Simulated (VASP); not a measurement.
## Geometry relaxation of Sn3P2 (part 1 of 4)

The run: geometry relaxation of Sn3P2 (5 atoms in the cell). Method and program: Kohn-Sham DFT of a periodic cell, PBE, VASP PAW PBE potentials, recommended, no spin polarisation (VASP 6.6.1).

The structure was built on a prototype by a generator; it need not be a known phase.

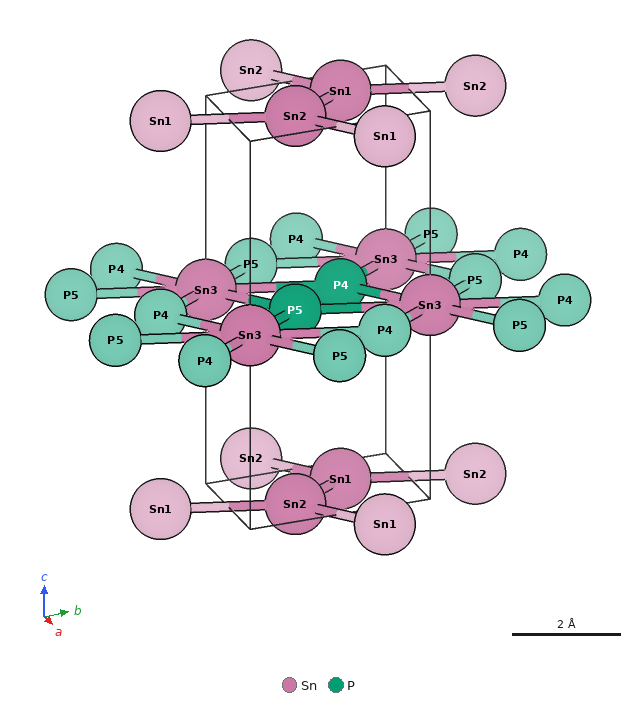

Figure 1. The starting structure (ball-and-stick view of the cell of the calculation, seen slightly off an axis; neighbours outside the cell are drawn fainter; atoms are numbered from 1 in the order of the input). An atom can appear more than once, as a periodic image.

## INCAR
```
SYSTEM = Sn3P2
  ALGO = Fast
  EDIFF = 1E-4
  EDIFFG = -0.08
  ENCUT = 520
  GGA = PE
  IBRION = 2
  ISIF = 3
  ISMEAR = 0
  LASPH = .True.
  LCHARG = .False.
  LREAL = .False.
  LWAVE = .False.
  NELM = 60
  NSW = 24
  PREC = Normal
  SIGMA = 0.15
```

## KPOINTS
```
k-points
0
Gamma
  4 4 2
  0 0 0
```

## POSCAR
```
Sn3P2
1.0
    4.4296026700      0.0000000000      0.0000000000
   -2.2148013400      3.8361484400      0.0000000000
    0.0000000000      0.0000000000      7.3822675500
Sn P
3 2
Direct
    0.3333333300      0.6666666700      0.0000000000
    0.6666666700      0.3333333300      0.0000000000
    0.0000000000      0.0000000000      0.5000000000
    0.3333333300      0.6666666700      0.5000000000
    0.6666666700      0.3333333300      0.5000000000
```

Hardware: 1 thread of Intel Xeon (Granite Rapids), 64 GiB of memory available, shared host.

Command:
```bash
cat potpaw_PBE.64/Sn_d/POTCAR potpaw_PBE.64/P/POTCAR > POTCAR
mpirun -np 1 vasp_std > vasp.out
```

## OSZICAR
```
N       E                     dE             d eps       ncg     rms          rms(c)
DAV:   1     0.512988803462E+03    0.51299E+03   -0.26114E+04   503   0.233E+03
DAV:   2     0.528071526790E+02   -0.46018E+03   -0.45235E+03   496   0.588E+02
DAV:   3    -0.152601848938E+02   -0.68067E+02   -0.66723E+02   602   0.193E+02
DAV:   4    -0.184614094815E+02   -0.32012E+01   -0.31847E+01   573   0.462E+01
DAV:   5    -0.185593646000E+02   -0.97955E-01   -0.97795E-01   645   0.832E+00    0.816E+00
RMM:   6    -0.179937469200E+02    0.56562E+00   -0.76847E-01   560   0.475E+00    0.471E+00
RMM:   7    -0.179210480356E+02    0.72699E-01   -0.25192E-01   576   0.262E+00    0.179E+00
RMM:   8    -0.179141856730E+02    0.68624E-02   -0.73463E-02   574   0.160E+00    0.174E-01
RMM:   9    -0.179154676262E+02   -0.12820E-02   -0.14245E-02   661   0.825E-01    0.105E-01
RMM:  10    -0.179158555749E+02   -0.38795E-03   -0.34199E-03   580   0.346E-01    0.900E-02
RMM:  11    -0.179159364986E+02   -0.80924E-04   -0.50941E-04   458   0.174E-01
   1 F= -.17915936E+02 E0= -.17904648E+02  d E =-.179159E+02
       N       E                     dE             d eps       ncg     rms          rms(c)
DAV:   1    -0.612431743531E+02   -0.43327E+02   -0.16013E+03   687   0.705E+02    0.373E+01
RMM:   2    -0.272328281130E+02    0.34010E+02   -0.11086E+02   588   0.116E+02    0.186E+01
RMM:   3    -0.184191721306E+02    0.88137E+01   -0.72320E+01   578   0.880E+01    0.322E+00
RMM:   4    -0.188405110339E+02   -0.42134E+00   -0.10855E+01   579   0.273E+01    0.212E+00
RMM:   5    -0.188191353070E+02    0.21376E-01   -0.23028E+00   657   0.131E+01    0.130E+00
RMM:   6    -0.188067718389E+02    0.12363E-01   -0.70035E-01   587   0.831E+00    0.786E-01
RMM:   7    -0.187985194599E+02    0.82524E-02   -0.24082E-01   720   0.398E+00    0.402E-01
RMM:   8    -0.187905284105E+02    0.79910E-02   -0.39934E-02   562   0.195E+00    0.124E-01
RMM:   9    -0.187913448059E+02   -0.81640E-03   -0.10669E-02   671   0.727E-01    0.650E-02
RMM:  10    -0.187914671015E+02   -0.12230E-03   -0.12922E-03   604   0.342E-01    0.298E-02
RMM:  11    -0.187915151098E+02   -0.48008E-04   -0.49249E-04   369   0.189E-01
   2 F= -.18791515E+02 E0= -.18761844E+02  d E =-.875579E+00
       N       E                     dE             d eps       ncg     rms          rms(c)
DAV:   1    -0.285249590780E+02   -0.97335E+01   -0.20469E+02   623   0.139E+02    0.175E+01
RMM:   2    -0.211526610105E+02    0.73723E+01   -0.17796E+01   561   0.430E+01    0.772E+00
RMM:   3    -0.194038675133E+02    0.17488E+01   -0.48321E+00   534   0.179E+01    0.185E+00
RMM:   4    -0.194019515348E+02    0.19160E-02   -0.12390E+00   605   0.765E+00    0.117E+00
RMM:   5    -0.194066796596E+02   -0.47281E-02   -0.18732E-01   649   0.370E+00    0.549E-01
RMM:   6    -0.194107288617E+02   -0.40492E-02   -0.45569E-02   697   0.151E+00    0.254E-01
RMM:   7    -0.194114537956E+02   -0.72493E-03   -0.83851E-03   619   0.879E-01    0.383E-02
RMM:   8    -0.194117432703E+02   -0.28947E-03   -0.37133E-03   575   0.425E-01    0.202E-02
RMM:   9    -0.194118002821E+02   -0.57012E-04   -0.62708E-04   405   0.183E-01
   3 F= -.19411800E+02 E0= -.19399442E+02  d E =-.149586E+01
       N       E                     dE             d eps       ncg     rms          rms(c)
DAV:   1    -0.223868307855E+02   -0.29751E+01   -0.66742E+01   531   0.642E+01    0.793E+00
RMM:   2    -0.204861820188E+02    0.19006E+01   -0.35710E+00   523   0.171E+01    0.413E+00
RMM:   3    -0.198086589723E+02    0.67752E+00   -0.14170E+00   519   0.931E+00    0.104E+00
RMM:   4    -0.197953759074E+02    0.13283E-01   -0.30249E-01   541   0.376E+00    0.392E-01
RMM:   5    -0.197980199745E+02   -0.26441E-02   -0.46374E-02   619   0.174E+00    0.248E-01
RMM:   6    -0.197988402928E+02   -0.82032E-03   -0.11429E-02   605   0.972E-01    0.699E-02
RMM:   7    -0.197991330514E+02   -0.29276E-03   -0.39515E-03   666   0.465E-01    0.302E-02
RMM:   8    -0.197991843775E+02   -0.51326E-04   -0.56950E-04   424   0.194E-01
   4 F= -.19799184E+02 E0= -.19783104E+02  d E =-.387384E+00
       N       E                     dE             d eps       ncg     rms          rms(c)
DAV:   1    -0.435873520395E+02   -0.23788E+02   -0.63625E+02   545   0.176E+02    0.291E+01
RMM:   2    -0.260515893596E+02    0.17536E+02   -0.48543E+01   535   0.553E+01    0.144E+01
RMM:   3    -0.199169680349E+02    0.61346E+01   -0.12383E+01   552   0.235E+01    0.461E+00
RMM:   4    -0.197367594204E+02    0.18021E+00   -0.32198E+00   562   0.140E+01    0.210E+00
RMM:   5    -0.197801364275E+02   -0.43377E-01   -0.60034E-01   656   0.585E+00    0.121E+00
RMM:   6    -0.197880273647E+02   -0.78909E-02   -0.11693E-01   622   0.340E+00    0.536E-01
RMM:   7    -0.197922377605E+02   -0.42104E-02   -0.41149E-02   713   0.148E+00    0.810E-02
RMM:   8    -0.197924566031E+02   -0.21884E-03   -0.51146E-03   649   0.542E-01    0.652E-02
RMM:   9    -0.197924955946E+02   -0.38991E-04   -0.95473E-04   503   0.221E-01
   5 F= -.19792496E+02 E0= -.19763589E+02  d E =-.380695E+00
       N       E                     dE             d eps       ncg     rms          rms(c)
DAV:   1    -0.278334503992E+02   -0.80410E+01   -0.23619E+02   593   0.172E+02    0.145E+01
RMM:   2    -0.221661512240E+02    0.56673E+01   -0.16346E+01   552   0.447E+01    0.725E+00
RMM:   3    -0.201801663872E+02    0.19860E+01   -0.52435E+00   532   0.241E+01    0.191E+00
RMM:   4    -0.201460592407E+02    0.34107E-01   -0.10924E+00   572   0.809E+00    0.101E+00
RMM:   5    -0.201443782998E+02    0.16809E-02   -0.22703E-01   620   0.401E+00    0.425E-01
RMM:   6    -0.201483612646E+02   -0.39830E-02   -0.56765E-02   695   0.184E+00    0.148E-01
RMM:   7    -0.201487740918E+02   -0.41283E-03   -0.60437E-03   619   0.655E-01    0.466E-02
RMM:   8    -0.201489113813E+02   -0.13729E-03   -0.21441E-03   613   0.374E-01    0.211E-02
RMM:   9    -0.201489280837E+02   -0.16702E-04   -0.23912E-04   334   0.114E-01
   6 F= -.20148928E+02 E0= -.20132893E+02  d E =-.737128E+00
       N       E                     dE             d eps       ncg     rms          rms(c)
DAV:   1    -0.249195344928E+02   -0.47706E+01   -0.98944E+01   637   0.115E+02    0.123E+01
RMM:   2    -0.210112155193E+02    0.39083E+01   -0.80912E+00   553   0.302E+01    0.522E+00
RMM:   3    -0.202021407721E+02    0.80907E+00   -0.24383E+00   533   0.149E+01    0.984E-01
RMM:   4    -0.202013833988E+02    0.75737E-03   -0.36933E-01   628   0.408E+00    0.673E-01
RMM:   5    -0.201990047803E+02    0.23786E-02   -0.40415E-02   588   0.213E+00    0.310E-01
RMM:   6    -0.201974778869E+02    0.15269E-02   -0.19057E-02   621   0.115E+00    0.113E-01
RMM:   7    -0.201978222510E+02   -0.34436E-03   -0.53630E-03   667   0.670E-01    0.746E-02
RMM:   8    -0.201978737749E+02   -0.51524E-04   -0.97340E-04   431   0.258E-01
   7 F= -.20197874E+02 E0= -.20184728E+02  d E =-.489457E-01
       N       E                     dE             d eps       ncg     rms          rms(c)
DAV:   1    -0.208650039534E+02   -0.66718E+00   -0.15511E+01   644   0.542E+01    0.436E+00
RMM:   2    -0.203552670018E+02    0.50974E+00   -0.83182E-01   571   0.107E+01    0.202E+00
RMM:   3    -0.202298302815E+02    0.12544E+00   -0.50624E-01   562   0.782E+00    0.264E-01
RMM:   4    -0.202285718540E+02    0.12584E-02   -0.58174E-02   604   0.182E+00    0.139E-01
RMM:   5    -0.202293643185E+02   -0.79246E-03   -0.11944E-02   697   0.984E-01    0.133E-01
RMM:   6    -0.202294113307E+02   -0.47012E-04   -0.17495E-03   564   0.390E-01    0.555E-02
RMM:   7    -0.202292917775E+02    0.11955E-03   -0.67514E-04   447   0.232E-01    0.753E-03
RMM:   8    -0.202293080450E+02   -0.16267E-04   -0.21243E-04   327   0.135E-01
   8 F= -.20229308E+02 E0= -.20215152E+02  d E =-.803800E-01
       N       E                     dE             d eps       ncg     rms          rms(c)
DAV:   1    -0.202306545091E+02   -0.13627E-02   -0.33522E-02   602   0.240E+00    0.208E-01
RMM:   2    -0.202294963668E+02    0.11581E-02   -0.20208E-03   554   0.512E-01    0.951E-02
RMM:   3    -0.202292183161E+02    0.27805E-03   -0.10942E-03   472   0.353E-01    0.139E-02
RMM:   4    -0.202292075082E+02    0.10808E-04   -0.13029E-04   294   0.920E-02
   9 F= -.20229208E+02 E0= -.20214983E+02  d E =-.802794E-01
       N       E                     dE             d eps       ncg     rms          rms(c)
DAV:   1    -0.202943217624E+02   -0.65103E-01   -0.17622E+00   596   0.924E+00    0.116E+00
RMM:   2    -0.202560680829E+02    0.38254E-01   -0.66272E-02   530   0.199E+00    0.691E-01
RMM:   3    -0.202358920604E+02    0.20176E-01   -0.37389E-02   542   0.115E+00    0.925E-02
RMM:   4    -0.202362726168E+02   -0.38056E-03   -0.60663E-03   579   0.613E-01    0.395E-02
RMM:   5    -0.202364185197E+02   -0.14590E-03   -0.17078E-03   600   0.300E-01    0.243E-02
RMM:   6    -0.202364292740E+02   -0.10754E-04   -0.24705E-04   376   0.126E-01
  10 F= -.20236429E+02 E0= -.20223962E+02  d E =-.722177E-02
```

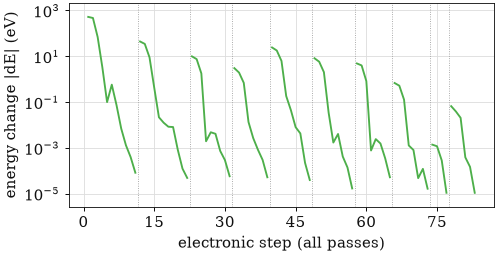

Figure 2. Convergence of the self-consistent field: energy change |dE| against the electronic step. Each stretch between dotted lines is the SCF of one geometry step of a relaxation. The 10 ionic steps take 4 to 11 electronic steps each. The density is held fixed in the first few steps, and dE rises again when its update begins.

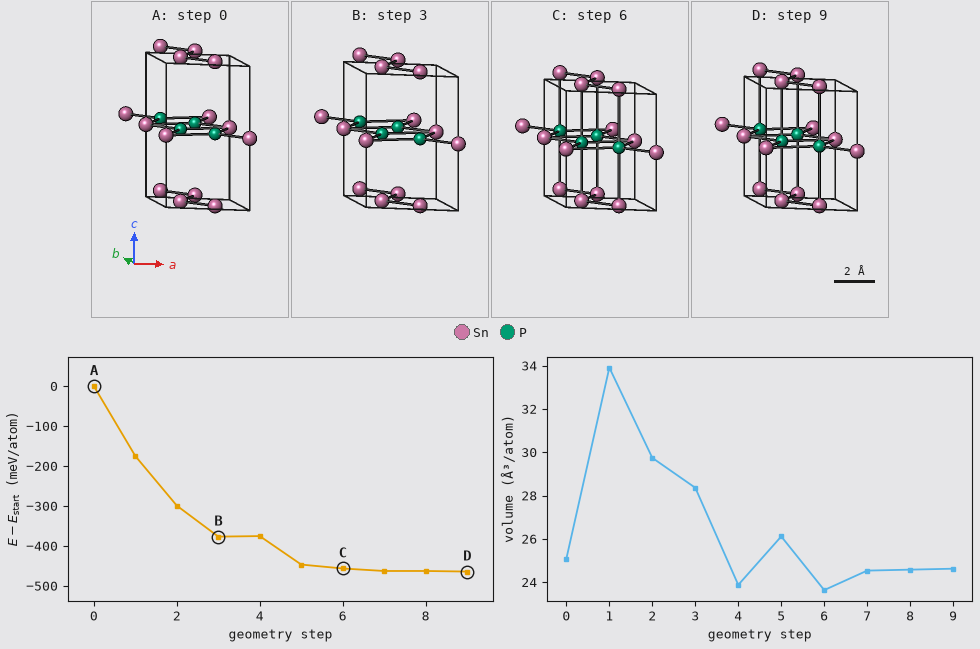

Figure 3. Frames of the relaxation (ball-and-stick view of the cell of the calculation, repeated 1 × 2 × 1, seen slightly off an axis) above the curves, on which the letters mark them (steps are counted from 0).

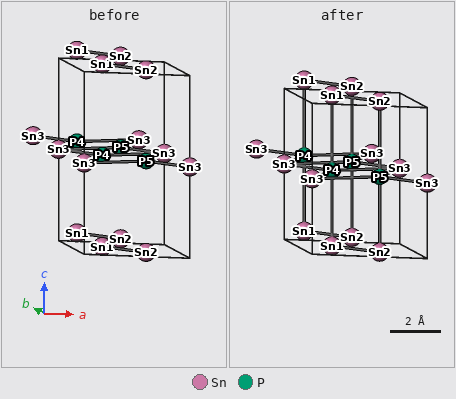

Figure 4. Before (left) and after (right) the relaxation, at one scale (ball-and-stick view of the cell of the calculation, repeated 1 × 2 × 1, seen slightly off an axis). No atom moves by more than 0.005 Å relative to the cell. The volume changes by −1.9 %, with a = b 4.430 → 4.827 Å (+9.0 %), c 7.382 → 6.101 Å (−17.4 %). Among the contacts that change: Sn1–P4 3.691 → 3.051 Å, Sn3–P4 2.557 → 2.787 Å, Sn1–Sn2 2.557 → 2.787 Å. The space group stays P6/mmm (No. 191). After 9 geometry steps the energy has fallen by 464 meV per atom. All forces vanish by symmetry, so only the cell relaxes. (Atoms are counted from 1 in the order of the input.)

## Parts of OUTCAR
```
SYSTEM = Sn3P2
   EDIFF = 1E-4
   EDIFFG = -0.08
   ENCUT = 520
   GGA = PE
   IBRION = 2
   ISIF = 3
   ISMEAR = 0
   LASPH = .True.
   LREAL = .False.
   NELM = 60
   NSW = 24
   PREC = Normal

 ion  position               nearest neighbor table
   1  0.333  0.667  0.000-   2 2.56   2 2.56   2 2.56
   2  0.667  0.333  0.000-   1 2.56   1 2.56   1 2.56
   3  0.000  0.000  0.500-   4 2.56   5 2.56   5 2.56   4 2.56   5 2.56   4 2.56
   4  0.333  0.667  0.500-   5 2.56   5 2.56   3 2.56   3 2.56   3 2.56   5 2.56
   5  0.667  0.333  0.500-   4 2.56   4 2.56   3 2.56   3 2.56   3 2.56   4 2.56

  LATTYP: Found a hexagonal cell.
 ALAT       =     4.4296026700
 C/A-ratio  =     1.6665755599

  Lattice vectors:

 A1 = (   4.4296026700,   0.0000000000,   0.0000000000)
 A2 = (  -2.2148013400,   3.8361484400,   0.0000000000)
 A3 = (   0.0000000000,   0.0000000000,   7.3822675500)

Analysis of symmetry for initial positions (statically):
=====================================================================
 Subroutine PRICEL returns:
 Original cell was already a primitive cell.

 Routine SETGRP: Setting up the symmetry group for a
 hexagonal supercell.

 Subroutine GETGRP returns: Found 24 space group operations
 (whereof 24 operations were pure point group operations)
 out of a pool of 24 trial point group operations.

The static configuration has the point symmetry D_6h.

Analysis of symmetry for dynamics (positions and initial velocities):
=====================================================================
 Subroutine PRICEL returns:
 Original cell was already a primitive cell.

 Routine SETGRP: Setting up the symmetry group for a
 hexagonal supercell.

 Subroutine GETGRP returns: Found 24 space group operations
 (whereof 24 operations were pure point group operations)
 out of a pool of 24 trial point group operations.

The dynamic configuration has the point symmetry D_6h.

 Subroutine INISYM returns: Found 24 space group operations
 (whereof 24 operations are pure point group operations),
 and found     1 'primitive' translations

----------------------------------------------------------------------------------------

                                     Primitive cell

  volume of cell :     125.4440

  direct lattice vectors                    reciprocal lattice vectors
     4.429602670  0.000000000  0.000000000     0.225753882  0.130339065  0.000000000
    -2.214801340  3.836148440  0.000000000     0.000000000  0.260678130  0.000000000
     0.000000000  0.000000000  7.382267550     0.000000000  0.000000000  0.135459734

  length of vectors
     4.429602670  4.429602672  7.382267550     0.260678130  0.260678130  0.135459734

  position of ions in fractional coordinates (direct lattice)
     0.333333330  0.666666670  0.000000000
     0.666666670  0.333333330  0.000000000
     0.000000000  0.000000000  0.500000000
     0.333333330  0.666666670  0.500000000
     0.666666670  0.333333330  0.500000000

  ion indices of the primitive-cell ions
   primitive index   ion index
                 1           1
                 2           2
                 3           3
                 4           4
                 5           5

----------------------------------------------------------------------------------------

 KPOINTS: k-points

Automatic generation of k-mesh.
 Grid dimensions read from file:
 generate k-points for:    4    4    2

 Generating k-lattice:

  Cartesian coordinates                     Fractional coordinates (reciprocal lattice)
     0.056438471  0.032584766  0.000000000     0.250000000 -0.000000000  0.000000000
     0.000000000  0.065169532  0.000000000     0.000000000  0.250000000  0.000000000
     0.000000000  0.000000000  0.067729867     0.000000000  0.000000000  0.500000000

  Length of vectors
     0.065169532  0.065169532  0.067729867

  Shift w.r.t. Gamma in fractional coordinates (k-lattice)
     0.000000000  0.000000000  0.000000000

 Subroutine IBZKPT returns following result:
 ===========================================

 Found      8 irreducible k-points:
```

Time and hardware: the PBE cell relaxation behind this (5 atoms in its input) took 67 s on one MPI rank of Intel Xeon 6975P-C (Granite Rapids). The machine was shared with other jobs, which can slow a run.
